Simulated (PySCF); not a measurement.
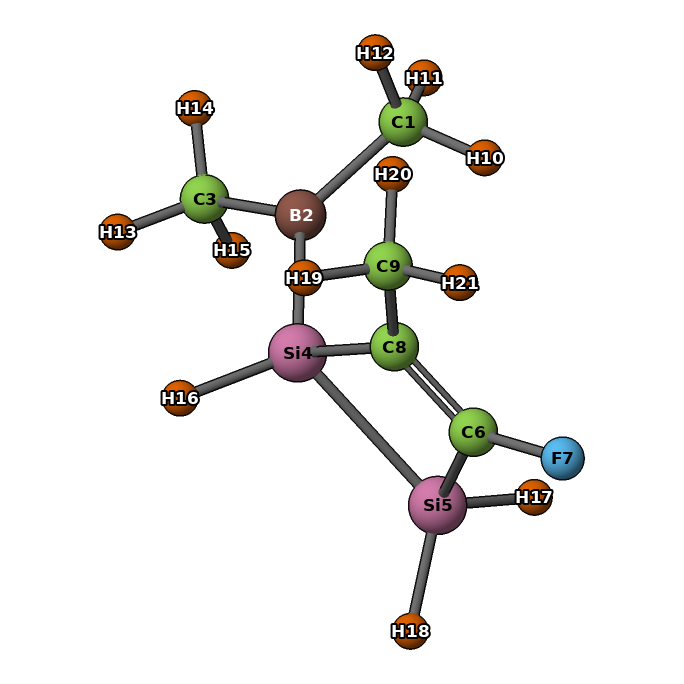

The questions are on isotropic NMR shieldings of the H atoms. The computed structure is the end point of a GFN2-xTB optimisation. No frequency run is at hand to confirm it as a minimum. Method: GIAO PBE0/pcSseg-1 NMR shielding, non-relativistic, gas phase (PySCF 2.14.0).

Which H atom is the most shielded (lowest chemical shift)?

H15 (30.84 ppm).

Which H atom is the least shielded (highest chemical shift)?

H18 (26.99 ppm).

How wide is the range of H shifts?

3.85 ppm.

List the isotropic NMR shieldings of the H atoms.

```csv
atom,σ (ppm)
H10,29.72
H11,30.15
H12,30.82
H13,29.82
H14,30.11
H15,30.84
H16,27.34
H17,27.13
H18,26.99
H19,30.01
H20,30.08
H21,28.85
```

The geometry is semi-empirical. Around B, Si such bond lengths and angles can be off by a tenth of an ångström or more and by several degrees, and values that hang on the shape move with them.

Time and hardware: the PBE0/pcSseg-1 NMR shielding run behind this (21 atoms in its input) took 92 s of wall time on one thread of Arm Neoverse N1, with a peak memory of 1.1 GiB. The host was shared, so the time is rough.
